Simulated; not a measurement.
# Neighbours in HfSi, shell by shell

HfSi in the tetragonal space group P4/mmm; a = 3.446 Å and c = 2.806 Å. Cell and atoms were relaxed with LDA.

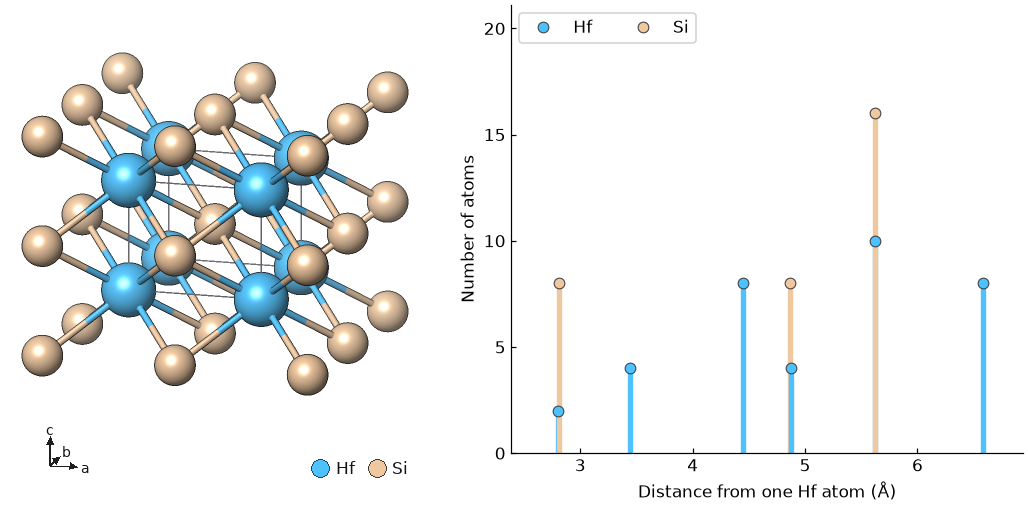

Counting outward from one Hf, the atoms come in shells: 2 Hf at 2.81 Å, 8 Si at 2.81 Å, 4 Hf at 3.45 Å and 8 Hf at 4.44 Å. These are the distances at which a pair distribution function of the crystal peaks. The nearest atoms are Hf themselves.

| distance (Å) | element | atoms |
| --- | --- | --- |
| 2.806 | Hf | 2 |
| 2.812 | Si | 8 |
| 3.446 | Hf | 4 |
| 4.444 | Hf | 8 |
| 4.863 | Si | 8 |
| 4.873 | Hf | 4 |
| 5.621 | Hf | 10 |
| 5.626 | Si | 16 |
| 6.585 | Hf | 8 |

The structure was constructed for the calculation and doesn't come from an experiment.
